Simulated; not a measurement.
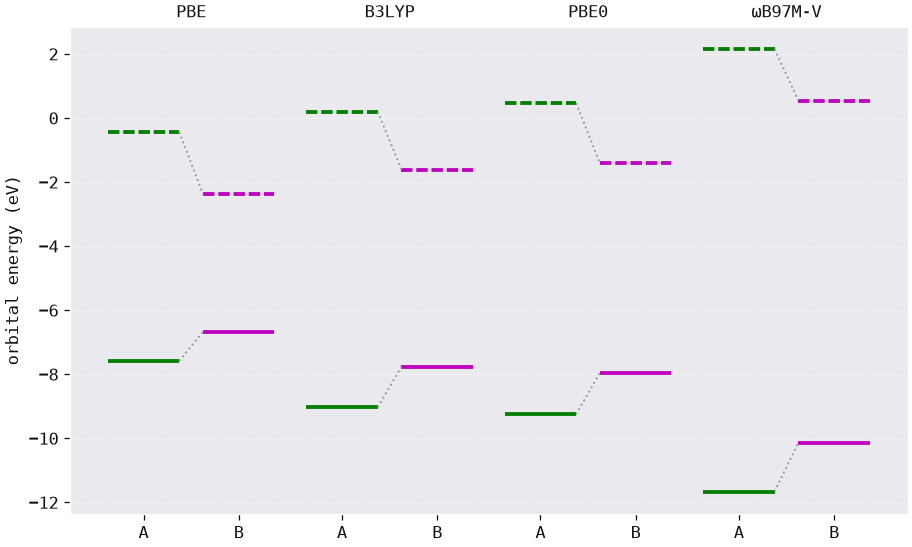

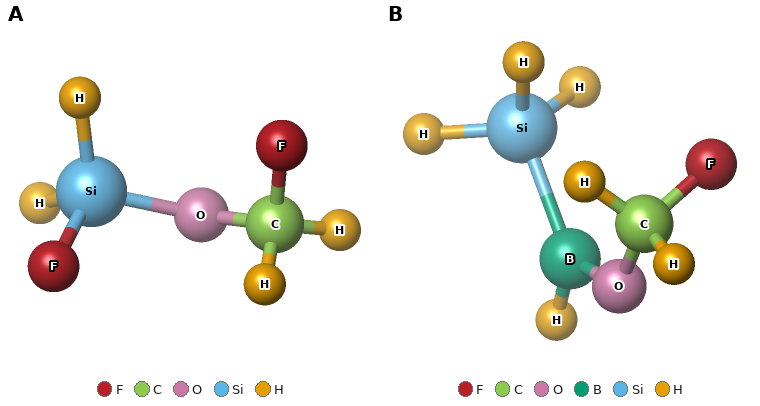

One change: A, CH₄F₂OSi (SMILES FCO[SiH2]F), becomes B, CH₆BFOSi (SMILES FCOB[SiH3]). SiH₂F (bound through Si) on O is replaced by BSiH₄ (bound through B). HOMO (solid) and LUMO (dashed) computed in def2-TZVPP at PBE0-D4/def2-TZVP geometries, both minima by their frequencies, gas phase. Empty levels above zero depend strongly on the basis.

What does the change do to HOMO and LUMO?

Answer. PBE: the HOMO rises by 0.92 eV, the LUMO falls by 1.94 eV, and the separation goes from 7.15 to 4.29 eV. B3LYP: the HOMO rises by 1.26 eV, the LUMO falls by 1.81 eV, and the separation goes from 9.23 to 6.16 eV. PBE0: the HOMO rises by 1.29 eV, the LUMO falls by 1.88 eV, and the separation goes from 9.72 to 6.54 eV. ωB97M-V: the HOMO rises by 1.52 eV, the LUMO falls by 1.61 eV, and the separation goes from 13.82 to 10.69 eV.

Do the functionals agree on the effect?

Answer. They agree on the direction for both levels; the HOMO shift lies between 0.92 and 1.52 eV and the LUMO shift between −1.94 and −1.61 eV, while the separations themselves differ by up to 6.7 eV between functionals.

Note: one conformer of each flexible molecule.
